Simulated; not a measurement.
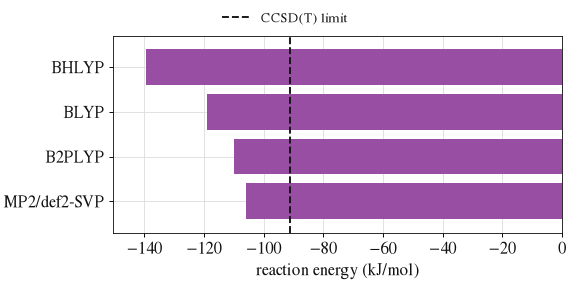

Electronic reaction energy of CI₄ (IC(I)(I)I) + H₂ ([H][H]) → CHI₃ (IC(I)I) + HI (I) (SMILES in brackets) at several levels (functionals in def2-TZVPP unless a basis is named), isolated molecules at PBE0-D4 triple-zeta geometries, minima by their frequencies, no zero-point or thermal terms. The line is frozen-core CCSD(T) at the basis limit (MP2 extrapolated from triple and quadruple zeta, plus CCSD(T) less MP2 in a smaller set). B2PLYP holds a correlation term that converges slowly with the basis, so part of the distance to the limit is basis error. No dispersion term is added to B2PLYP. The distance of MP2/def2-SVP to the limit includes basis error. Core potentials past Kr. The limit lies 15.5 kJ/mol from CCSD(T)/def2-TZVPP, so the line itself is uncertain by a part of that.

> What range do the values span, the line included?

From −139.3 kJ/mol (BHLYP) to −91.1 kJ/mol (CCSD(T) limit).

> What do zero-point energy and temperature add?

Zero-point change 16.8 kJ/mol; at 298.15 K and 1 bar the CCSD(T) limit plus thermal terms gives an enthalpy of reaction of −79.4 and a free energy of −91.5 kJ/mol (harmonic PBE0-D4 modes, ideal gas).

Note: outer-core shells are correlated without core-valence functions, which makes the correlated values less sure; spin-orbit coupling is left out, and with I it can shift these values.
